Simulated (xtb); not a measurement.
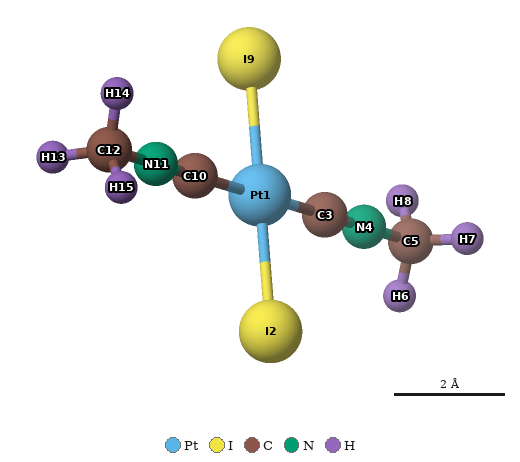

*The structure as given in the input (ball-and-stick view, seen at a tilt; atoms are numbered from 1 in the order of the input). Sticks mark near contacts.*

Bond lengths as drawn: C–H 1.09 Å, C–N 1.16 to 1.39 Å, C–Pt 1.92 Å and I–Pt 2.62 Å.

**Run report: C₄H₆I₂N₂Pt, geometry relaxation (part 1 of 3)**

System: C₄H₆I₂N₂Pt (trans-PtI2(CNMe)2).
Method: GFN2-xTB (xtb 6.7.1).

The geometry comes from this level: GFN2-xTB.

The input (coord):
```
$coord
     -0.008031336030      0.000037794522     -0.005877048248  pt
      4.934944185415      0.027004186321      0.029687597418  i
     -0.021599569604      3.621546734278     -0.000151178090  c
     -0.023583782035      5.811947182593     -0.001247219242  n
     -0.024094008089      8.434905940835     -0.009694295019  c
      1.536328442060      9.112845188044     -1.175863183787  h
      0.211743812264      9.118476571895      1.922040441357  h
     -1.816102394810      9.116001030672     -0.770989361586  h
     -4.953444604175     -0.027268747978     -0.034676474387  i
      0.009013993614     -3.621546734278     -0.006254993473  c
      0.019785432525     -5.811890490809     -0.000359047964  n
      0.031860782461     -8.434887043573      0.013360363701  c
     -0.033391460622     -9.123125298162     -1.929920599297  h
     -1.619117343579     -9.118892311643      1.043468971496  h
      1.755668953345     -9.105135105456      0.926457129859  h
$end
```

Machine: 1 thread of Intel Xeon @ 2.70GHz, 189 GiB of memory available, shared host.

Launch command:
```bash
xtb coord --gfn 2 --opt vtight | tee out.txt
```

Log:
```
* xtb version 6.7.1
   ID    Z sym.   atoms
    1   78 pt     1
    2   53 i      2, 9
    3    6 c      3, 5, 10, 12
    4    7 n      4, 11
    5    1 h      6-8, 13-15

           -------------------------------------------------
          |                Calculation Setup                |
           -------------------------------------------------

          program call               : xtb coord --gfn 2 --opt vtight
          coordinate file            : coord
          omp threads                :                     1

           -------------------------------------------------
          |                 G F N 2 - x T B                 |
           -------------------------------------------------

      * Hamiltonian:
        H0-scaling (s, p, d)           1.850000    2.230000    2.230000
        zeta-weighting                 0.500000
      * Dispersion:
        s8                             2.700000
        a1                             0.520000
        a2                             5.000000
        s9                             5.000000
      * Repulsion:
        kExp                           1.500000    1.000000
        rExp                           1.000000
      * Coulomb:
        alpha                          2.000000
        third order                    shell-resolved
        anisotropic                    true
        a3                             3.000000
        a5                             4.000000
        cn-shift                       1.200000
        cn-exp                         4.000000
        max-rad                        5.000000

          ...................................................
          :                      SETUP                      :
          :.................................................:
          :  # basis functions                  60          :
          :  # atomic orbitals                  57          :
          :  # shells                           27          :
          :  # electrons                        56          :
          :  max. iterations                   250          :
          :  Hamiltonian                  GFN2-xTB          :
          :  restarted?                      false          :
          :  GBSA solvation                  false          :
          :  PC potential                    false          :
          :  electronic temp.          300.0000000     K    :
          :  accuracy                    1.0000000          :
          :  -> integral cutoff          0.2500000E+02      :
          :  -> integral neglect         0.1000000E-07      :
          :  -> SCF convergence          0.1000000E-05 Eh   :
          :  -> wf. convergence          0.1000000E-03 e    :
          :  Broyden damping             0.4000000          :
          :  net charge                          0          :
          :  unpaired electrons                  0          :
          ...................................................

 iter      E             dE          RMSdq      gap      omega  full diag
   1    -29.7461578 -0.297462E+02  0.112E+01    3.20       0.0  T
   2    -29.9202364 -0.174079E+00  0.584E+00    2.82       1.0  T
   3    -29.9984584 -0.782220E-01  0.501E+00    2.61       1.0  T
   4    -30.0636802 -0.652218E-01  0.246E+00    2.56       1.0  T
   5    -30.0593249  0.435531E-02  0.861E-01    2.49       1.0  T
   6    -30.0652553 -0.593044E-02  0.522E-01    2.55       1.0  T
   7    -30.0656282 -0.372902E-03  0.264E-01    2.57       1.0  T
   8    -30.0656329 -0.461097E-05  0.119E-01    2.60       1.0  T
   9    -30.0656527 -0.198065E-04  0.257E-02    2.57       1.0  T
  10    -30.0656541 -0.144491E-05  0.180E-02    2.58       1.4  T
  11    -30.0656546 -0.476027E-06  0.268E-03    2.58       9.6  T
  12    -30.0656546 -0.395725E-07  0.205E-03    2.58      12.6  T
  13    -30.0656546 -0.160149E-07  0.231E-04    2.58     111.7  T
  14    -30.0656546 -0.496104E-09  0.785E-05    2.58     328.9  T

   *** convergence criteria satisfied after 14 iterations ***

         #    Occupation            Energy/Eh            Energy/eV
      -------------------------------------------------------------
         1        2.0000           -0.7071945             -19.2437
       ...           ...                  ...                  ...
        22        2.0000           -0.4024054             -10.9500
        23        2.0000           -0.3990365             -10.8583
        24        2.0000           -0.3971991             -10.8083
        25        2.0000           -0.3914308             -10.6514
        26        2.0000           -0.3881211             -10.5613
        27        2.0000           -0.3764613             -10.2440
        28        2.0000           -0.3748816             -10.2010 (HOMO)
        29                         -0.2801595              -7.6235 (LUMO)
        30                         -0.2547381              -6.9318
        31                         -0.2537073              -6.9037
        32                         -0.2291832              -6.2364
        33                         -0.2285914              -6.2203
       ...                                ...                  ...
        57                          2.8855414              78.5196
      -------------------------------------------------------------
                  HL-Gap            0.0947221 Eh            2.5775 eV
             Fermi-level           -0.3275206 Eh           -8.9123 eV

 SCC (total)                   0 d,  0 h,  0 min,  0.023 sec
 SCC setup                      ...        0 min,  0.000 sec (  0.686%)
 Dispersion                     ...        0 min,  0.000 sec (  0.356%)
 classical contributions        ...        0 min,  0.000 sec (  0.097%)
 integral evaluation            ...        0 min,  0.003 sec ( 15.129%)
 iterations                     ...        0 min,  0.012 sec ( 54.723%)
 molecular gradient             ...        0 min,  0.006 sec ( 28.112%)
 printout                       ...        0 min,  0.000 sec (  0.846%)

         :::::::::::::::::::::::::::::::::::::::::::::::::::::
         ::                     SUMMARY                     ::
         :::::::::::::::::::::::::::::::::::::::::::::::::::::
         :: total energy             -29.710642599020 Eh    ::
         :: gradient norm              0.000642582955 Eh/a0 ::
         :: HOMO-LUMO gap              2.577518626151 eV    ::
         ::.................................................::
         :: SCC energy               -30.065677465126 Eh    ::
         :: -> isotropic ES            0.026502635343 Eh    ::
         :: -> anisotropic ES         -0.004608473240 Eh    ::
         :: -> anisotropic XC          0.018365519346 Eh    ::
         :: -> dispersion             -0.015532770621 Eh    ::
         :: repulsion energy           0.355034866106 Eh    ::
         :: add. restraining           0.000000000000 Eh    ::
         :: total charge               0.000000000000 e     ::
         :::::::::::::::::::::::::::::::::::::::::::::::::::::

      -----------------------------------------------------------
     |                   =====================                   |
     |                        A N C O P T                        |
     |                   =====================                   |
     |               Approximate Normal Coordinate               |
     |                Rational Function Optimizer                |
      -----------------------------------------------------------
      -----------------------------------------------------------
     |                   =====================                   |
     |                        A N C O P T                        |
     |                   =====================                   |
     |               Approximate Normal Coordinate               |
     |                Rational Function Optimizer                |
      -----------------------------------------------------------

          ...................................................
          :                      SETUP                      :
          :.................................................:
          :   optimization level         verytight          :
          :   max. optcycles                   300          :
          :   ANC micro-cycles                  20          :
          :   degrees of freedom                39          :
          :.................................................:
          :   RF solver                   davidson          :
          :   write xtbopt.log                true          :
          :   linear?                        false          :
          :   energy convergence         0.1000000E-06 Eh   :
          :   grad. convergence          0.2000000E-03 Eh/α :
          :   maxmium RF displ.          1.0000000          :
          :   Hlow (freq-cutoff)         0.1000000E-01      :
          :   Hmax (freq-cutoff)         5.0000000          :
          :   S6 in model hess.         20.0000000          :
          ...................................................

generating ANC from exact Hessian ...
Using Lindh-Hessian (1995)
 Shifting diagonal of input Hessian by    1.5601722104608286E-002
 Lowest  eigenvalues of input Hessian
    0.010000    0.013510    0.013883    0.000000    0.015248    0.000000
    0.000000    0.000000    0.000000    0.000000    0.016049    0.016082
    0.017025    0.017025    0.017939    0.020761    0.022896    0.022947
 Highest eigenvalues
    1.138065    1.190746    1.237417    1.241044    2.679597    2.701203

........................................................................
.............................. CYCLE    1 ..............................
........................................................................

 iter      E             dE          RMSdq      gap      omega  full diag
   1    -30.0656546 -0.300657E+02  0.450E-05    2.58       0.0  T
   2    -30.0656546 -0.251887E-11  0.461E-05    2.58     560.5  T
   3    -30.0656546 -0.100577E-10  0.234E-05    2.58    1104.7  T
     SCC iter.                  ...        0 min,  0.003 sec
     gradient                   ...        0 min,  0.006 sec
 * total energy  :   -29.7106426 Eh     change       -0.2243539E-10 Eh
   gradient norm :     0.0006419 Eh/α   predicted     0.0000000E+00 (-100.00%)
   displ. norm   :     0.0313309 α      lambda       -0.1011837E-04
   maximum displ.:     0.0200254 α      in ANC's #11, #12, #13, ...

........................................................................
.............................. CYCLE    2 ..............................
........................................................................

 iter      E             dE          RMSdq      gap      omega  full diag
   1    -30.0663110 -0.300663E+02  0.113E-01    2.57       0.0  T
   2    -30.0663157 -0.466600E-05  0.514E-02    2.58       1.0  T
   3    -30.0663155  0.209637E-06  0.249E-02    2.58       1.0  T
   4    -30.0663150  0.452105E-06  0.220E-02    2.58       1.2  T
   5    -30.0663167 -0.162777E-05  0.120E-02    2.58       2.2  T
   6    -30.0663167 -0.802184E-07  0.396E-03    2.58       6.5  T
   7    -30.0663168 -0.193887E-07  0.205E-03    2.58      12.6  T
   8    -30.0663168 -0.588566E-08  0.129E-03    2.58      20.0  T
   9    -30.0663168 -0.294225E-08  0.522E-04    2.58      49.5  T
  10    -30.0663168 -0.249777E-09  0.413E-04    2.58      62.5  T
     SCC iter.                  ...        0 min,  0.008 sec
     gradient                   ...        0 min,  0.006 sec
 * total energy  :   -29.7106037 Eh     change        0.3893930E-04 Eh
   gradient norm :     0.0035886 Eh/α   predicted    -0.5061701E-05 (-113.00%)
   displ. norm   :     0.0168103 α      lambda       -0.5457718E-04
   maximum displ.:     0.0107100 α      in ANC's #11, #12, #13, ...

........................................................................
.............................. CYCLE    3 ..............................
........................................................................

 iter      E             dE          RMSdq      gap      omega  full diag
   1    -30.0660837 -0.300661E+02  0.618E-02    2.58       0.0  T
   2    -30.0660855 -0.187136E-05  0.287E-02    2.58       1.0  T
   3    -30.0660855  0.325054E-07  0.148E-02    2.58       1.7  T
   4    -30.0660853  0.226489E-06  0.128E-02    2.58       2.0  T
   5    -30.0660859 -0.585310E-06  0.705E-03    2.58       3.7  T
   6    -30.0660859 -0.333011E-07  0.242E-03    2.58      10.7  T
   7    -30.0660859 -0.541187E-08  0.139E-03    2.58      18.6  T
   8    -30.0660859 -0.252638E-08  0.847E-04    2.58      30.5  T
   9    -30.0660859 -0.157510E-08  0.301E-04    2.58      85.8  T
     SCC iter.                  ...        0 min,  0.007 sec
     gradient                   ...        0 min,  0.006 sec
 * total energy  :   -29.7106390 Eh     change       -0.3533974E-04 Eh
   gradient norm :     0.0010784 Eh/α   predicted    -0.2729745E-04 ( -22.76%)
   displ. norm   :     0.0374167 α      lambda       -0.1901974E-04
   maximum displ.:     0.0247320 α      in ANC's #11, #12, #1, ...

........................................................................
.............................. CYCLE    4 ..............................
........................................................................

 iter      E             dE          RMSdq      gap      omega  full diag
   1    -30.0653170 -0.300653E+02  0.126E-01    2.58       0.0  T
   2    -30.0653184 -0.141324E-05  0.564E-02    2.58       1.0  T
   3    -30.0653173  0.105780E-05  0.251E-02    2.58       1.0  T
   4    -30.0653185 -0.121295E-05  0.211E-02    2.58       1.2  T
   5    -30.0653196 -0.105225E-05  0.671E-03    2.58       3.8  T
   6    -30.0653196 -0.119791E-07  0.415E-03    2.58       6.2  T
   7    -30.0653196 -0.147388E-07  0.132E-03    2.58      19.6  T
   8    -30.0653196 -0.573674E-08  0.931E-04    2.58      27.7  T
   9    -30.0653196 -0.941959E-09  0.390E-04    2.58      66.2  T
     SCC iter.                  ...        0 min,  0.007 sec
     gradient                   ...        0 min,  0.007 sec
 * total energy  :   -29.7105912 Eh     change        0.4781320E-04 Eh
   gradient norm :     0.0041795 Eh/α   predicted    -0.9515341E-05 (-119.90%)
   displ. norm   :     0.0247363 α      lambda       -0.7451647E-04
   maximum displ.:     0.0193719 α      in ANC's #1, #11, #3, ...
```

Time and hardware: the xtb run behind this (15 atoms in its input) took 0.28 s of wall time on one thread of Intel Xeon at 2.7 GHz. The machine was shared, so the time is rough.
